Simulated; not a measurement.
# STM images of Nb(310)

Constant-current images of Nb(310), simulated with PBEsol, 20 × 12 k-points in the plane, at a sample bias of −0.7 V and +0.7 V. Heights count from the topmost atom.

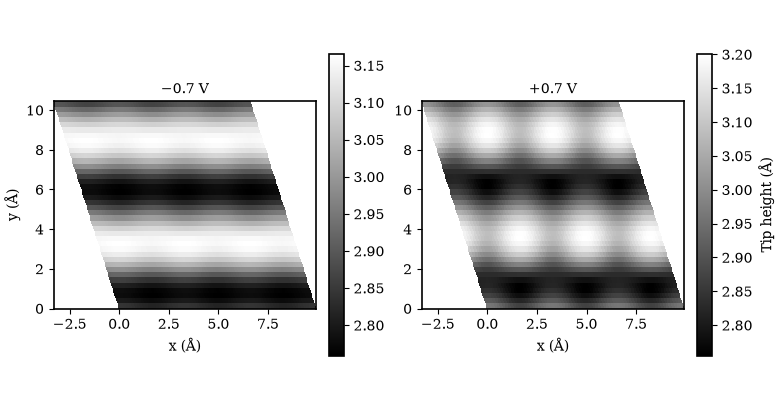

At −0.7 V, where electrons tunnel out of filled states of the sample, the tip stands highest along rows of Nb atoms, and its height varies by 0.41 Å. At +0.7 V, where electrons tunnel into empty states of the sample, the tip stands highest between the atoms, and its height varies by 0.45 Å. The images rest on the density of states at the tip's centre (Tersoff–Hamann), without a real tip's shape or forces.

Run time: 2.6 min on 4 threads of Intel Xeon Platinum 8259CL at 2.50GHz (Skylake/Cascade Lake), shared host (SCF and DOS, PBEsol, Nb, 9 atoms, k-mesh 20×12×1, cutoff 420 eV).
